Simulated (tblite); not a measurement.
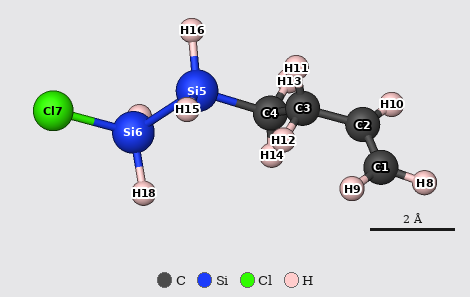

**Figure 1.** The starting structure (ball-and-stick view, seen at a tilt; atoms are numbered from 1 in the order of the input).

# Geometry relaxation of C₄H₁₁ClSi₂ (part 1 of 4)

- system: C₄H₁₁ClSi₂, SMILES C=CCC[SiH2][SiH2]Cl
- method: GFN2-xTB geometry optimisation, gas phase (tblite 0.8.0)

It belongs to a series of runs on one base structure; here: H on Si replaced by Cl.

## Input
```
{"job": {"kind": "relax", "xc": "GFN2-xTB", "basis": "xTB"}, "charge": 0, "multiplicity": 1}
C     -3.014000     0.556900     1.031700
C     -2.513300     0.132700    -0.125800
C     -1.176500    -0.531200    -0.067400
C     -0.151300     0.221700    -0.930800
Si     1.426500    -0.780900    -0.711900
Si     3.238800     0.501600    -0.919700
Cl     4.927700    -0.662900    -0.486500
H     -3.990800     1.061900     1.098300
H     -2.444200     0.409200     1.958500
H     -3.087200     0.279500    -1.006600
H     -1.189300    -1.596100    -0.298200
H     -0.805400    -0.430100     0.967400
H     -0.513700     0.094500    -1.964000
H     -0.030200     1.249500    -0.614600
H      1.412200    -1.311000     0.655000
H      1.458800    -1.898600    -1.627900
H      3.357100     1.090700    -2.261300
H      3.086200     1.619000     0.027500
```

The first line tells a small driver script what to run in tblite; the rest is the geometry in Å.

Command:
```bash
OMP_NUM_THREADS=1 python <driver script> task.json out
```

## What the program printed
```
step      E/eV     max force
  0    -603.06861    1.842
  1    -603.19525    0.949
  2    -603.27195    0.707
  3    -603.32295    0.710
  4    -603.36404    0.619
  5    -603.39799    0.367
  6    -603.42342    0.409
  7    -603.44889    0.334
  8    -603.46623    0.307
  9    -603.48133    0.272
 10    -603.49399    0.306
 11    -603.50404    0.322
 12    -603.51149    0.229
 13    -603.51816    0.205
 14    -603.52378    0.178
 15    -603.52805    0.160
 16    -603.53156    0.140
 17    -603.53474    0.134
 18    -603.53793    0.133
 19    -603.54082    0.117
 20    -603.54318    0.137
 21    -603.54556    0.157
 22    -603.54840    0.142
 23    -603.55134    0.144
 24    -603.55385    0.112
 25    -603.55582    0.099
 26    -603.55747    0.097
 27    -603.55912    0.120
 28    -603.56058    0.118
 29    -603.56157    0.076
 30    -603.56237    0.067
 31    -603.56329    0.097
 32    -603.56432    0.106
 33    -603.56530    0.071
 34    -603.56615    0.061
 35    -603.56699    0.070
 36    -603.56804    0.109
 37    -603.56934    0.108
 38    -603.57055    0.079
 39    -603.57140    0.060
 40    -603.57204    0.071
 41    -603.57266    0.091
 42    -603.57327    0.073
 43    -603.57380    0.060
 44    -603.57426    0.056
 45    -603.57474    0.051
 46    -603.57529    0.063
 47    -603.57588    0.062
 48    -603.57652    0.070
 49    -603.57725    0.064
 50    -603.57815    0.074
 51    -603.57917    0.074
 52    -603.58019    0.077
 53    -603.58111    0.072
 54    -603.58203    0.074
 55    -603.58300    0.081
 56    -603.58383    0.064
 57    -603.58441    0.063
 58    -603.58487    0.050
 59    -603.58544    0.079
 60    -603.58616    0.083
 61    -603.58687    0.056
 62    -603.58741    0.052
 63    -603.58777    0.042
 64    -603.58806    0.038
 65    -603.58830    0.033
 66    -603.58851    0.037
 67    -603.58870    0.047
 68    -603.58891    0.046
 69    -603.58914    0.034
 70    -603.58932    0.022
 71    -603.58941    0.021
 72    -603.58950    0.029
 73    -603.58963    0.029
 74    -603.58980    0.025
 75    -603.59001    0.029
 76    -603.59022    0.034
 77    -603.59043    0.032
 78    -603.59068    0.037
 79    -603.59103    0.044
 80    -603.59149    0.051
 81    -603.59205    0.056
 82    -603.59270    0.059
 83    -603.59344    0.060
 84    -603.59428    0.069
 85    -603.59511    0.065
 86    -603.59578    0.056
 87    -603.59615    0.083
 88    -603.59659    0.052
 89    -603.59691    0.043
 90    -603.59737    0.037
 91    -603.59753    0.037
 92    -603.59777    0.026
 93    -603.59788    0.024
 94    -603.59796    0.019
 95    -603.59802    0.018
 96    -603.59808    0.021
 97    -603.59815    0.021
 98    -603.59822    0.020
 99    -603.59828    0.022
100    -603.59836    0.024
101    -603.59844    0.024
102    -603.59852    0.018
103    -603.59859    0.014
104    -603.59864    0.015
105    -603.59869    0.017
106    -603.59876    0.018
107    -603.59887    0.025
108    -603.59907    0.038
109    -603.59938    0.048
110    -603.59972    0.042
111    -603.59998    0.039
112    -603.60014    0.028
113    -603.60024    0.026
114    -603.60047    0.030
115    -603.60074    0.047
116    -603.60104    0.053
117    -603.60133    0.042
118    -603.60156    0.026
119    -603.60171    0.027
120    -603.60186    0.026
121    -603.60202    0.026
122    -603.60214    0.027
123    -603.60226    0.021
124    -603.60238    0.027
125    -603.60252    0.030
126    -603.60265    0.026
127    -603.60277    0.023
128    -603.60286    0.018
129    -603.60293    0.020
130    -603.60299    0.019
131    -603.60306    0.018
132    -603.60313    0.022
133    -603.60319    0.023
134    -603.60322    0.015
135    -603.60324    0.012
136    -603.60325    0.008
```

## Trajectory as extended XYZ (Å, eV, eV/Å), 44 of the 137 frames kept, from step=0 to step=136
```
18
Properties=species:S:1:pos:R:3:forces:R:3 step=0 energy=-603.06861
C    -3.0140    0.5569    1.0317   -0.4280   0.2670  -0.0050
C    -2.5133    0.1327   -0.1258   -0.0950  -0.1160   1.8360
C    -1.1765   -0.5312   -0.0674    0.2940   0.9010   0.3650
C    -0.1513    0.2217   -0.9308   -0.3840  -1.4210  -0.5090
Si    1.4265   -0.7809   -0.7119    0.0460  -0.4400   0.2500
Si    3.2388    0.5016   -0.9197    1.2250   0.3480  -0.0190
Cl    4.9277   -0.6629   -0.4865   -0.7270   0.7100  -0.2300
H    -3.9908    1.0619    1.0983    0.7020  -0.3220   0.0650
H    -2.4442    0.4092    1.9585   -0.5560   0.2060  -0.4490
H    -3.0872    0.2795   -1.0066    0.0730  -0.1310  -0.7380
H    -1.1893   -1.5961   -0.2982   -0.1790   0.0930  -0.2810
H    -0.8054   -0.4301    0.9674   -0.3370  -0.2700  -0.2090
H    -0.5137    0.0945   -1.9640    0.2710   0.7370   0.2360
H    -0.0302    1.2495   -0.6146   -0.3190   0.1100  -0.2400
H     1.4122   -1.3110    0.6550   -0.0610  -0.2020   0.0790
H     1.4588   -1.8986   -1.6279   -0.1850  -0.4350  -0.2280
H     3.3571    1.0907   -2.2613    0.2650  -0.0160   0.1580
H     3.0862    1.6190    0.0275    0.3950  -0.0180  -0.0820
18
Properties=species:S:1:pos:R:3:forces:R:3 step=3 energy=-603.32295
C    -3.0322    0.5703    1.0479   -0.1960   0.0840   0.1110
C    -2.5294    0.1258   -0.0764    0.2010  -0.1420  -0.6660
C    -1.1763   -0.5079   -0.0537   -0.3160  -0.2160   0.0030
C    -0.1583    0.1749   -0.9402    0.1770   0.1650   0.0340
Si    1.4454   -0.8035   -0.7041    0.2860  -0.0110  -0.1560
Si    3.2948    0.5173   -0.9191   -0.4980   0.1100  -0.0400
Cl    4.8884   -0.6178   -0.5004    0.2680   0.0820   0.0100
H    -3.9737    1.0550    1.1054   -0.5130   0.2650   0.1290
H    -2.4770    0.4240    1.9459   -0.0020   0.0960   0.5210
H    -3.0605    0.2639   -1.0215    0.3350  -0.1880   0.2380
H    -1.2054   -1.5743   -0.3126   -0.2530   0.1410  -0.0920
H    -0.8184   -0.4460    0.9692    0.0370  -0.1090   0.2260
H    -0.5034    0.1388   -1.9677    0.0230   0.1620  -0.1720
H    -0.0522    1.2287   -0.6405   -0.0730  -0.2910  -0.1840
H     1.4078   -1.3279    0.6636   -0.0170  -0.2010   0.0640
H     1.4459   -1.9279   -1.6409   -0.1010  -0.1730   0.0150
H     3.3787    1.0921   -2.2545    0.2780   0.0950  -0.0660
H     3.1170    1.6207    0.0233    0.3650   0.1310   0.0270
18
Properties=species:S:1:pos:R:3:forces:R:3 step=6 energy=-603.42342
C    -3.0545    0.5798    1.0550   -0.1250   0.0630   0.0850
C    -2.5310    0.1238   -0.0685    0.0550   0.2100   0.3470
C    -1.1890   -0.5125   -0.0444    0.2060   0.0110  -0.0030
C    -0.1502    0.1526   -0.9460   -0.1010  -0.0670  -0.0820
Si    1.4730   -0.8242   -0.7126   -0.3700  -0.1280   0.0190
Si    3.2794    0.5403   -0.9253   -0.0560   0.0430  -0.0590
Cl    4.8969   -0.5808   -0.5077    0.2070   0.0660   0.0030
H    -4.0111    1.0749    1.1214    0.0680  -0.0690  -0.0480
H    -2.5071    0.4466    1.9818   -0.2410   0.1200  -0.0880
H    -3.0169    0.2354   -1.0209   -0.1130  -0.0140  -0.1490
H    -1.2454   -1.5570   -0.3333   -0.1880  -0.2770  -0.0520
H    -0.8255   -0.4694    0.9873    0.0070  -0.1170  -0.1090
H    -0.4929    0.1773   -1.9845    0.0320  -0.2490   0.0780
H    -0.0688    1.1972   -0.6690    0.1820   0.2300   0.1980
H     1.4049   -1.3595    0.6689    0.0570  -0.0700  -0.2070
H     1.4277   -1.9636   -1.6449   -0.0040  -0.0220   0.0960
H     3.4241    1.1053   -2.2594    0.1680   0.1070  -0.0800
H     3.1778    1.6401    0.0257    0.2150   0.1660   0.0510
18
Properties=species:S:1:pos:R:3:forces:R:3 step=9 energy=-603.48133
C    -3.0816    0.5932    1.0677    0.0730   0.0130  -0.0910
C    -2.5258    0.1446   -0.0446   -0.0620  -0.0330  -0.0970
C    -1.1889   -0.5225   -0.0414   -0.2100  -0.0110  -0.0150
C    -0.1541    0.1425   -0.9506   -0.0610   0.0830   0.1540
Si    1.4555   -0.8473   -0.7201    0.0770   0.1430  -0.0480
Si    3.2604    0.5606   -0.9352    0.2680  -0.0350   0.0340
Cl    4.9275   -0.5435   -0.5135   -0.1270   0.1720  -0.0620
H    -4.0383    1.0840    1.1251    0.0010  -0.0430  -0.1440
H    -2.5566    0.4781    2.0048   -0.0870   0.0530   0.0070
H    -2.9954    0.2146   -1.0219   -0.0810   0.1190   0.2150
H    -1.2982   -1.5701   -0.3511   -0.0460   0.1190   0.0630
H    -0.8248   -0.5032    0.9888    0.0830  -0.1300  -0.0910
H    -0.4851    0.1685   -1.9902   -0.0740  -0.2100   0.0620
H    -0.0560    1.1937   -0.6653    0.1010  -0.0750   0.1040
H     1.4104   -1.3935    0.6482    0.0440  -0.0810  -0.0520
H     1.4141   -1.9940   -1.6363    0.0070  -0.0500  -0.0020
H     3.4782    1.1283   -2.2705    0.0250   0.0190   0.0890
H     3.2498    1.6720    0.0298    0.0680  -0.0520  -0.1260
18
Properties=species:S:1:pos:R:3:forces:R:3 step=13 energy=-603.51816
C    -3.0933    0.6083    1.0672   -0.0740   0.0360   0.0620
C    -2.5315    0.1514   -0.0353   -0.0220   0.0130   0.0880
C    -1.2082   -0.5281   -0.0382    0.1110  -0.0020   0.0480
C    -0.1634    0.1366   -0.9340    0.0950  -0.1530  -0.0250
Si    1.4613   -0.8394   -0.7338    0.0940  -0.0540   0.0220
Si    3.2822    0.5697   -0.9396   -0.0720   0.0200  -0.0420
Cl    4.9402   -0.4991   -0.5250    0.1770  -0.1010   0.0230
H    -4.0578    1.0838    1.0952   -0.0370   0.0310  -0.1100
H    -2.6007    0.5072    2.0214    0.0100   0.0130  -0.0020
H    -3.0095    0.2288   -0.9991   -0.1250   0.0970  -0.0650
H    -1.3409   -1.5645   -0.3562   -0.0070  -0.0460  -0.0770
H    -0.8141   -0.5483    0.9774   -0.0710  -0.0260   0.1090
H    -0.4942    0.1275   -1.9745   -0.0410   0.0560   0.0770
H    -0.0338    1.1817   -0.6424   -0.0900  -0.0560  -0.0130
H     1.4246   -1.4283    0.6215    0.0660   0.0110  -0.0550
H     1.4085   -2.0138   -1.6281    0.0390   0.1100   0.0010
H     3.5158    1.1476   -2.2634   -0.0250   0.0260  -0.0270
H     3.3061    1.6854    0.0105   -0.0260   0.0270  -0.0150
18
Properties=species:S:1:pos:R:3:forces:R:3 step=16 energy=-603.53156
C    -3.1047    0.6176    1.0710   -0.0130  -0.0200  -0.0360
C    -2.5375    0.1539   -0.0277    0.0490   0.0730   0.0140
C    -1.2098   -0.5336   -0.0306   -0.0620  -0.0550   0.0090
C    -0.1557    0.1181   -0.9257   -0.0630   0.0150   0.0370
Si    1.4812   -0.8400   -0.7376   -0.0870  -0.0420   0.0450
Si    3.2895    0.5740   -0.9454    0.1390  -0.0200   0.0010
Cl    4.9640   -0.4916   -0.5282    0.0340  -0.0230  -0.0140
H    -4.0732    1.0894    1.0672    0.0340   0.0210   0.0030
H    -2.6172    0.5211    2.0301   -0.0730   0.0340  -0.0470
H    -3.0293    0.2490   -0.9902    0.0610  -0.0010   0.0740
H    -1.3581   -1.5628   -0.3667    0.0080  -0.0630  -0.0120
H    -0.8196   -0.5713    0.9879   -0.1050  -0.0070   0.0350
H    -0.5046    0.1179   -1.9586    0.0160   0.0080  -0.0090
H    -0.0374    1.1640   -0.6359   -0.0150   0.0020   0.0110
H     1.4405   -1.4424    0.6066    0.0820   0.0020   0.0390
H     1.4125   -2.0083   -1.6276    0.0680   0.0190  -0.0960
H     3.5264    1.1586   -2.2632   -0.0270   0.0190  -0.0780
H     3.3242    1.6925   -0.0015   -0.0460   0.0390   0.0240
18
Properties=species:S:1:pos:R:3:forces:R:3 step=19 energy=-603.54082
C    -3.1158    0.6231    1.0701    0.0270   0.0310  -0.0190
C    -2.5345    0.1640   -0.0212   -0.0190  -0.0760  -0.0650
C    -1.2181   -0.5454   -0.0234   -0.0490  -0.0170  -0.0090
C    -0.1589    0.1054   -0.9146   -0.0350   0.0500   0.0380
Si    1.4857   -0.8442   -0.7349    0.0630   0.0910  -0.0390
Si    3.3114    0.5744   -0.9503   -0.0270  -0.0030  -0.0040
Cl    4.9890   -0.4916   -0.5326   -0.0240   0.0270  -0.0340
H    -4.0802    1.0982    1.0464   -0.0200   0.0610   0.0290
H    -2.6393    0.5358    2.0315   -0.0370   0.0040   0.0780
H    -3.0354    0.2646   -0.9761    0.0980  -0.0200  -0.0490
H    -1.3696   -1.5714   -0.3756   -0.0280   0.0210   0.0640
H    -0.8409   -0.5896    1.0009   -0.0560  -0.0390  -0.0280
H    -0.5098    0.1119   -1.9472    0.0280  -0.0310  -0.0080
H    -0.0432    1.1522   -0.6281    0.0040   0.0150   0.0520
H     1.4656   -1.4524    0.6030    0.0510  -0.0240   0.0830
H     1.4269   -1.9994   -1.6427    0.0540   0.0110  -0.0790
H     3.5290    1.1684   -2.2741   -0.0130  -0.0450   0.0270
H     3.3292    1.7023   -0.0077   -0.0160  -0.0560  -0.0360
18
Properties=species:S:1:pos:R:3:forces:R:3 step=22 energy=-603.54840
C    -3.1225    0.6331    1.0671   -0.0270   0.0390   0.0290
C    -2.5371    0.1635   -0.0187   -0.0770  -0.0060   0.0560
C    -1.2305   -0.5567   -0.0181    0.0560   0.0270   0.0130
C    -0.1652    0.0992   -0.9007    0.0840  -0.0480  -0.0040
Si    1.4954   -0.8392   -0.7354   -0.0180  -0.0680   0.0490
Si    3.3264    0.5745   -0.9556   -0.1110  -0.0150  -0.0200
Cl    5.0059   -0.4861   -0.5424   -0.0170   0.0250  -0.0310
H    -4.0859    1.1148    1.0339    0.0450   0.0420  -0.0010
H    -2.6666    0.5493    2.0414   -0.0190  -0.0270  -0.0280
H    -3.0244    0.2735   -0.9757    0.0120  -0.0110  -0.1410
H    -1.3850   -1.5782   -0.3745   -0.0370  -0.0360   0.0080
H    -0.8679   -0.6120    1.0089    0.0350  -0.0280   0.0230
H    -0.5088    0.1034   -1.9378    0.0260  -0.0070   0.0530
H    -0.0486    1.1454   -0.6131   -0.0250   0.0100   0.0550
H     1.4955   -1.4631    0.6086    0.0230   0.0530  -0.1110
H     1.4483   -1.9880   -1.6668    0.0390   0.1220   0.0410
H     3.5303    1.1697   -2.2802    0.0050  -0.0440   0.0140
H     3.3320    1.7030   -0.0174    0.0060  -0.0260  -0.0050
18
Properties=species:S:1:pos:R:3:forces:R:3 step=25 energy=-603.55582
C    -3.1308    0.6467    1.0647   -0.0220  -0.0320  -0.0570
C    -2.5471    0.1611   -0.0167    0.0620   0.0570  -0.0270
C    -1.2396   -0.5671   -0.0109   -0.0250  -0.0280   0.0450
C    -0.1630    0.0906   -0.8834   -0.0340  -0.0280   0.0630
Si    1.5038   -0.8384   -0.7308   -0.0550   0.0000   0.0190
Si    3.3261    0.5709   -0.9628   -0.0020  -0.0030   0.0040
Cl    5.0185   -0.4781   -0.5571   -0.0600   0.0380  -0.0330
H    -4.0872    1.1400    1.0218    0.0130   0.0540  -0.0170
H    -2.6942    0.5573    2.0483    0.0140  -0.0420  -0.0890
H    -3.0098    0.2809   -0.9901    0.0050  -0.0150   0.0550
H    -1.4035   -1.5878   -0.3701   -0.0010   0.0140  -0.0220
H    -0.8899   -0.6371    1.0195    0.0710   0.0080   0.0270
H    -0.5035    0.0930   -1.9214    0.0290   0.0270   0.0410
H    -0.0569    1.1385   -0.5895   -0.0070  -0.0610   0.0170
H     1.5293   -1.4668    0.6031   -0.0090  -0.0100  -0.0260
H     1.4767   -1.9592   -1.6878    0.0050   0.0260   0.0140
H     3.5297    1.1633   -2.2851    0.0050  -0.0200  -0.0410
H     3.3324    1.6986   -0.0281    0.0110   0.0160   0.0270
18
Properties=species:S:1:pos:R:3:forces:R:3 step=28 energy=-603.56058
C    -3.1403    0.6527    1.0561    0.0110   0.0130  -0.0220
C    -2.5455    0.1668   -0.0177    0.0250  -0.0280  -0.0220
C    -1.2471   -0.5774    0.0007    0.0040  -0.0170   0.0080
C    -0.1657    0.0797   -0.8638   -0.0270   0.0200   0.0050
Si    1.5029   -0.8370   -0.7256    0.0510   0.0600  -0.0260
Si    3.3238    0.5702   -0.9678   -0.0190   0.0760  -0.0100
Cl    5.0196   -0.4675   -0.5718   -0.0090  -0.0110  -0.0110
H    -4.0860    1.1647    1.0091   -0.0070   0.0360  -0.0410
H    -2.7105    0.5561    2.0398    0.0280  -0.0380  -0.0060
H    -3.0008    0.2847   -0.9938    0.0190   0.0040   0.0110
H    -1.4171   -1.5929   -0.3704   -0.0020   0.0070   0.0160
H    -0.8940   -0.6538    1.0306   -0.0020  -0.0010   0.0040
H    -0.4967    0.0890   -1.9035   -0.0210   0.0130  -0.0030
H    -0.0631    1.1258   -0.5692    0.0080   0.0000   0.0540
H     1.5503   -1.4724    0.5958   -0.0250  -0.0740   0.0880
H     1.4958   -1.9367   -1.6993   -0.0240  -0.0580  -0.0310
H     3.5304    1.1560   -2.2937   -0.0170  -0.0140  -0.0190
H     3.3354    1.6981   -0.0319    0.0050   0.0120   0.0050
18
Properties=species:S:1:pos:R:3:forces:R:3 step=32 energy=-603.56432
C    -3.1428    0.6593    1.0464    0.0280   0.0010   0.0070
C    -2.5423    0.1655   -0.0204   -0.0190  -0.0020   0.0050
C    -1.2492   -0.5858    0.0091    0.0060   0.0050  -0.0210
C    -0.1678    0.0760   -0.8509    0.0460  -0.0040   0.0050
Si    1.5084   -0.8339   -0.7214   -0.0330  -0.0910   0.0440
Si    3.3181    0.5840   -0.9728    0.0200  -0.0270   0.0070
Cl    5.0135   -0.4622   -0.5848   -0.0130   0.0000  -0.0060
H    -4.0808    1.1881    0.9930    0.0530  -0.0160  -0.0220
H    -2.7149    0.5451    2.0297   -0.0240   0.0150   0.0100
H    -2.9879    0.2862   -0.9992    0.0160   0.0130  -0.0370
H    -1.4246   -1.5974   -0.3662    0.0240  -0.0340   0.0150
H    -0.8961   -0.6635    1.0392   -0.0310  -0.0080  -0.0070
H    -0.4967    0.0927   -1.8918   -0.0200   0.0250   0.0270
H    -0.0668    1.1188   -0.5432    0.0050   0.0030   0.0230
H     1.5560   -1.4877    0.6024   -0.0180   0.0110  -0.0730
H     1.5021   -1.9302   -1.7089   -0.0220   0.0210   0.0490
H     3.5255    1.1479   -2.3061   -0.0250   0.0310  -0.0250
H     3.3376    1.7033   -0.0306    0.0060   0.0570   0.0000
18
Properties=species:S:1:pos:R:3:forces:R:3 step=35 energy=-603.56699
C    -3.1405    0.6656    1.0392    0.0160  -0.0290  -0.0220
C    -2.5414    0.1630   -0.0238    0.0430   0.0030  -0.0410
C    -1.2506   -0.5937    0.0130   -0.0150  -0.0270   0.0070
C    -0.1642    0.0731   -0.8384   -0.0330  -0.0150   0.0370
Si    1.5110   -0.8402   -0.7141   -0.0100   0.0610  -0.0320
Si    3.3159    0.5930   -0.9763   -0.0260  -0.0250   0.0110
Cl    5.0102   -0.4590   -0.5961   -0.0030   0.0090  -0.0020
H    -4.0702    1.2054    0.9737    0.0180  -0.0010   0.0120
H    -2.7230    0.5398    2.0250   -0.0250   0.0370   0.0190
H    -2.9761    0.2917   -1.0077    0.0220   0.0060   0.0030
H    -1.4274   -1.6066   -0.3603    0.0420  -0.0010  -0.0120
H    -0.9049   -0.6743    1.0453   -0.0260   0.0020   0.0010
H    -0.5009    0.0977   -1.8771    0.0340   0.0440   0.0290
H    -0.0676    1.1134   -0.5163    0.0210  -0.0350  -0.0170
H     1.5594   -1.5019    0.5996   -0.0090  -0.0210   0.0040
H     1.5041   -1.9235   -1.7111   -0.0210  -0.0230   0.0180
H     3.5169    1.1468   -2.3190   -0.0360   0.0190   0.0480
H     3.3406    1.7161   -0.0321    0.0070  -0.0010  -0.0620
18
Properties=species:S:1:pos:R:3:forces:R:3 step=38 energy=-603.57055
C    -3.1354    0.6706    1.0254   -0.0340   0.0140   0.0000
C    -2.5343    0.1604   -0.0327    0.0010  -0.0130   0.0240
C    -1.2553   -0.6103    0.0203    0.0260  -0.0160   0.0210
C    -0.1634    0.0643   -0.8133   -0.0060   0.0200  -0.0190
Si    1.5125   -0.8418   -0.7074    0.0270   0.0400  -0.0220
Si    3.3101    0.5999   -0.9800   -0.0390   0.0150  -0.0080
Cl    5.0060   -0.4511   -0.6140    0.0180   0.0010   0.0060
H    -4.0507    1.2309    0.9472   -0.0340   0.0170  -0.0010
H    -2.7434    0.5415    2.0218    0.0200   0.0030  -0.0320
H    -2.9533    0.3017   -1.0214    0.0120   0.0030   0.0070
H    -1.4250   -1.6224   -0.3552    0.0120  -0.0140  -0.0460
H    -0.9255   -0.6923    1.0562    0.0060  -0.0100   0.0460
H    -0.4998    0.1133   -1.8498    0.0320   0.0070  -0.0360
H    -0.0655    1.0987   -0.4789    0.0210   0.0210   0.0400
H     1.5653   -1.5258    0.5931    0.0030  -0.0120   0.0360
H     1.5045   -1.9162   -1.7116   -0.0200  -0.0430  -0.0190
H     3.4974    1.1500   -2.3282   -0.0410   0.0030   0.0680
H     3.3472    1.7351   -0.0480   -0.0040  -0.0360  -0.0670
```

Cost: the GFN2-xTB geometry optimisation behind this (18 atoms in its input) needed 2.1 s (wall time) on one thread of Arm Neoverse N1, with a peak memory of 0.18 GiB. The host was shared with other jobs.
